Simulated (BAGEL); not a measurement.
**C3H4F (SMILES C=[C]CF): ROHF/cc-pVDZ (density fitting with qzvpp-jkfit)**

What is the vertical doublet–quartet gap of C3H4F at ROHF/cc-pVDZ (density fitting with qzvpp-jkfit)? 

The results are computed with BAGEL 1.2.2.

16 further runs of the same task are left out: 16 set aside as unsound or not needed.

**1. The structure to begin with**

The species is C3H4F (8 atoms), meant as a doublet with charge 0. As SMILES, `C=[C]CF`. The shape is that of a GFN2-xTB optimisation.

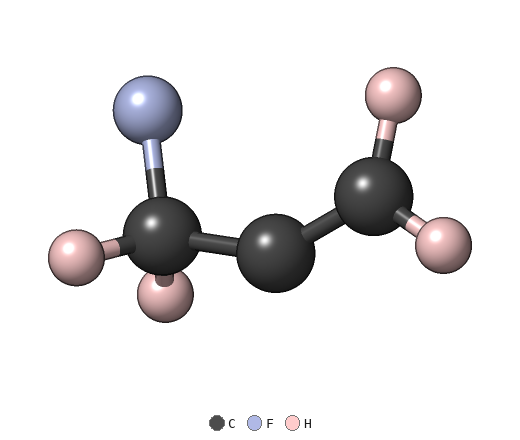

The structure, seen from a chosen angle (carbon dark grey, fluorine light blue, hydrogen pink).

**2. The energy at ROHF/cc-pVDZ (density fitting with qzvpp-jkfit)**

Contents of job.json:

```json
{ "bagel" : [

{
  "title" : "molecule",
  "basis" : "cc-pvdz.json",
  "df_basis" : "qzvpp-jkfit",
  "angstrom" : true,
  "geometry" : [
    { "atom" : "C", "xyz" : [      -0.866440,       1.161390,       0.224150 ] },
    { "atom" : "C", "xyz" : [      -0.027620,       0.398090,      -0.390100 ] },
    { "atom" : "C", "xyz" : [       0.709960,      -0.845950,      -0.302770 ] },
    { "atom" : "F", "xyz" : [       0.461970,      -1.535070,       0.892340 ] },
    { "atom" : "H", "xyz" : [      -1.212620,       2.094330,      -0.195830 ] },
    { "atom" : "H", "xyz" : [      -1.283190,       0.930600,       1.206420 ] },
    { "atom" : "H", "xyz" : [       1.791830,      -0.669550,      -0.325990 ] },
    { "atom" : "H", "xyz" : [       0.426100,      -1.533830,      -1.108210 ] }
  ]
},

{ "title" : "rohf", "charge" : 0, "nopen" : 1 },

{ "title" : "print", "file" : "orbitals.molden", "orbitals" : true }

]}
```

The basis set cc-pVDZ is read from a file made from the Basis Set Exchange's data (not shown).

On the command line:

```console
$ BAGEL_NUM_THREADS=1 BAGEL job.json > job.out
```

What it wrote:

```text
* using 1 threads per process

  ===============================================================
  ===============================================================

  *** Geometry ***

  { "atom" : "C", "xyz" : [     -1.637334,      2.194709,      0.423582 ] },
  { "atom" : "C", "xyz" : [     -0.052194,      0.752281,     -0.737182 ] },
  { "atom" : "C", "xyz" : [      1.341630,     -1.598614,     -0.572152 ] },
  { "atom" : "F", "xyz" : [      0.872997,     -2.900862,      1.686278 ] },
  { "atom" : "H", "xyz" : [     -2.291520,      3.957710,     -0.370065 ] },
  { "atom" : "H", "xyz" : [     -2.424878,      1.758579,      2.279803 ] },
  { "atom" : "H", "xyz" : [      3.386068,     -1.265266,     -0.616032 ] },
  { "atom" : "H", "xyz" : [      0.805212,     -2.898519,     -2.094213 ] },

  Number of auxiliary basis functions:      374

  Since a DF basis is specified, we compute 2- and 3-index integrals:
    o Being stored without compression. Storage requirement is 0.017 GB

  Number of basis functions:       76
  Number of electrons      :       31

    * METHOD: MOLECULE                             0.13

  *** Open-shell HF ***

  === Nuclear Repulsion ===
   107.1158496830

      * DIIS with orbital gradients will be used.

  === ROHF iteration (cc-pvdz.json) ===
      0       -215.11100336          0.02874143           0.07
      1       -215.23578300          0.01728777           0.08
      2       -215.26527954          0.00986344           0.09
      3       -215.28119956          0.00224152           0.10
      4       -215.28253373          0.00075635           0.10
      5       -215.28286823          0.00030748           0.09
      6       -215.28294339          0.00008429           0.09
      7       -215.28298027          0.00003910           0.09
      8       -215.28298149          0.00001315           0.07
      9       -215.28298337          0.00000363           0.07
     10       -215.28298336          0.00000182           0.07
     11       -215.28298353          0.00000077           0.07
     12       -215.28298351          0.00000022           0.07
     13       -215.28298356          0.00000008           0.07
     14       -215.28298357          0.00000004           0.07
     15       -215.28298357          0.00000002           0.07
     16       -215.28298357          0.00000001           0.07
     17       -215.28298358          0.00000001           0.07
    * SCF iteration converged.

    * S^2 (ROHF) is 0.7500

    * Permanent dipole moment:
           (   -0.116668,    -0.288139,     0.520753) a.u.

    * METHOD: ROHF                                 1.51

    * METHOD: PRINT                                0.01

  ===============================================================
```

Wall time 2 s (1 thread of Intel Xeon Platinum 8488C (Sapphire Rapids), shared host); peak memory 0.079 GiB.

**3. The quartet, same level**

Contents of input.json:

```json
{ "bagel": [

{
  "title": "molecule",
  "basis": "cc-pvdz.json",
  "df_basis": "qzvpp-jkfit",
  "angstrom": true,
  "geometry": [
    { "atom": "C", "xyz": [   -0.866440,    1.161390,    0.224150 ] },
    { "atom": "C", "xyz": [   -0.027620,    0.398090,   -0.390100 ] },
    { "atom": "C", "xyz": [    0.709960,   -0.845950,   -0.302770 ] },
    { "atom": "F", "xyz": [    0.461970,   -1.535070,    0.892340 ] },
    { "atom": "H", "xyz": [   -1.212620,    2.094330,   -0.195830 ] },
    { "atom": "H", "xyz": [   -1.283190,    0.930600,    1.206420 ] },
    { "atom": "H", "xyz": [    1.791830,   -0.669550,   -0.325990 ] },
    { "atom": "H", "xyz": [    0.426100,   -1.533830,   -1.108210 ] }
  ]
},
{ "title": "rohf", "nopen": 3 },
{ "title": "print", "file": "orbitals.molden", "orbitals": true }

]}
```

The basis set cc-pVDZ is read from a file made from the Basis Set Exchange's data (not shown).

On the command line:

```console
$ BAGEL_NUM_THREADS=1 BAGEL input.json > input.out
```

What it wrote:

```text
* using 1 threads per process

  ===============================================================
  ===============================================================

  *** Geometry ***

  { "atom" : "C", "xyz" : [     -1.637334,      2.194709,      0.423582 ] },
  { "atom" : "C", "xyz" : [     -0.052194,      0.752281,     -0.737182 ] },
  { "atom" : "C", "xyz" : [      1.341630,     -1.598614,     -0.572152 ] },
  { "atom" : "F", "xyz" : [      0.872997,     -2.900862,      1.686278 ] },
  { "atom" : "H", "xyz" : [     -2.291520,      3.957710,     -0.370065 ] },
  { "atom" : "H", "xyz" : [     -2.424878,      1.758579,      2.279803 ] },
  { "atom" : "H", "xyz" : [      3.386068,     -1.265266,     -0.616032 ] },
  { "atom" : "H", "xyz" : [      0.805212,     -2.898519,     -2.094213 ] },

  Number of auxiliary basis functions:      374

  Since a DF basis is specified, we compute 2- and 3-index integrals:
    o Being stored without compression. Storage requirement is 0.017 GB

  Number of basis functions:       76
  Number of electrons      :       31

    * METHOD: MOLECULE                             0.13

  *** Open-shell HF ***

  === Nuclear Repulsion ===
   107.1158496830

      * DIIS with orbital gradients will be used.

  === ROHF iteration (cc-pvdz.json) ===
      0       -214.95113808          0.02767625           0.07
      1       -215.09176960          0.01569833           0.07
      2       -215.12732059          0.00840193           0.07
      3       -215.14091437          0.00264655           0.07
      4       -215.14320191          0.00074442           0.06
      5       -215.14372517          0.00031237           0.07
      6       -215.14382297          0.00009233           0.06
      7       -215.14386326          0.00003297           0.07
      8       -215.14387307          0.00000869           0.06
      9       -215.14387727          0.00000237           0.07
     10       -215.14387766          0.00000105           0.07
     11       -215.14387771          0.00000045           0.06
     12       -215.14387772          0.00000016           0.06
     13       -215.14387774          0.00000006           0.06
     14       -215.14387774          0.00000003           0.06
     15       -215.14387775          0.00000001           0.06
     16       -215.14387775          0.00000000           0.06
    * SCF iteration converged.

    * S^2 (ROHF) is 3.7500

    * Permanent dipole moment:
           (   -0.038639,    -0.405160,     0.513615) a.u.

    * METHOD: ROHF                                 1.21

    * METHOD: PRINT                                0.01

  ===============================================================
```

Wall time 1.7 s (1 thread of Intel Xeon Platinum 8488C (Sapphire Rapids), shared host); peak memory 0.08 GiB.

**4. Results**

At ROHF/cc-pVDZ (density fitting with qzvpp-jkfit):

| quantity | value |
| --- | --- |
| doublet: total energy | -215.28298 Eh |
| doublet: dipole moment | 1.54 D |
| doublet: ⟨S²⟩ | 0.750 |
| quartet: total energy | -215.14388 Eh |
| quartet: dipole moment | 1.67 D |
| quartet: ⟨S²⟩ | 3.750 |
| vertical energy of the quartet above the doublet | 3.785 eV |

**Reading.** At this shape the quartet lies 3.79 eV (365 kJ/mol) above the doublet.
